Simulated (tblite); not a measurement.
**Frequency calculation of GeH2F2**

GeH2F2 (difluorogermane), SMILES [F][GeH2][F], computed with GFN2-xTB harmonic vibrations, gas phase (tblite 0.8.0).

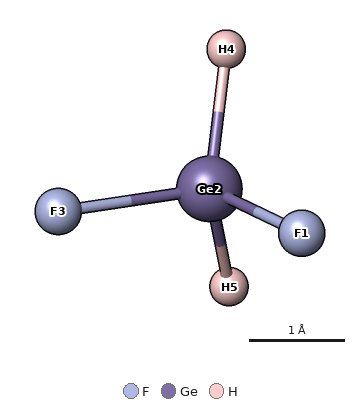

**Figure 1.** The structure (ball-and-stick view, seen at a tilt; atoms are numbered from 1 in the order of the input). Sticks mark near contacts. Bond lengths as drawn: F–Ge 1.72 Å and Ge–H 1.49 Å.

## Input
```
{"job": {"kind": "ir", "xc": "GFN2-xTB", "basis": "xTB"}, "charge": 0, "multiplicity": 1}
F     -1.235479     1.051261    -0.050318
Ge    -0.013168    -0.158427     0.006108
F      1.424430     0.780027    -0.105759
H     -0.041604    -0.736165     1.379514
H     -0.116935    -0.930991    -1.263915
```

The first line tells a small driver script what to run in tblite; the rest is the geometry in Å.

Machine: 1 CPU thread, shared host.

Launched with:
```bash
OMP_NUM_THREADS=1 python <driver script> task.json out
```

## Output
```
mode    cm-1     km/mol
  1     184.0     19.57
  2     489.0    123.44
  3     499.8    132.32
  4     508.4    161.88
  5     519.8      0.07
  6     636.4     78.70
  7     698.5     68.39
  8    2003.2     47.57
  9    2047.1    468.07
ZPE 45.376  H(298)-E 59.823  G(298)-E -25.360 kJ/mol  S 285.71 J/(mol K)
```

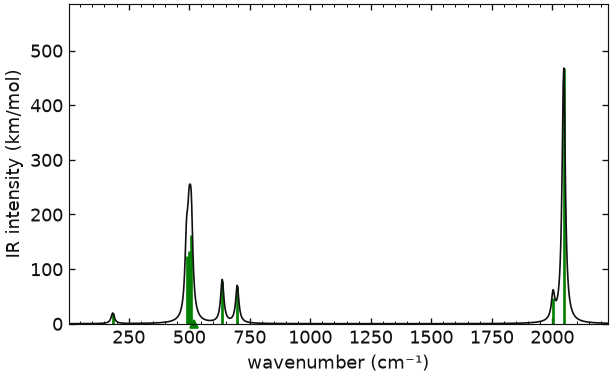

**Figure 2.** Harmonic infrared spectrum, unscaled: sticks (degenerate modes added up, dark ones marked on the axis) with a Lorentzian envelope of 16 cm⁻¹ full width, scaled to the tallest stick. 9 modes from 184 to 2047 cm⁻¹, none imaginary. The strongest line is at 2047 cm⁻¹ (468 km/mol). All modes, in cm⁻¹ (km/mol): 184 (19.6), 489 (123), 500 (132), 508 (162), 520 (0.1), 636 (79), 698 (68), 2003 (48), 2047 (468).

## Key numbers

- outcome: converged
- total energy: −340.0140 eV
- zero-point energy: 10.8450 kcal/mol
- peak memory: 0.19 GiB

The GFN2-xTB harmonic vibrations run behind this (5 atoms in its input) took 0.1 s of wall time on one thread of Arm Neoverse V1. The machine was shared with other jobs.
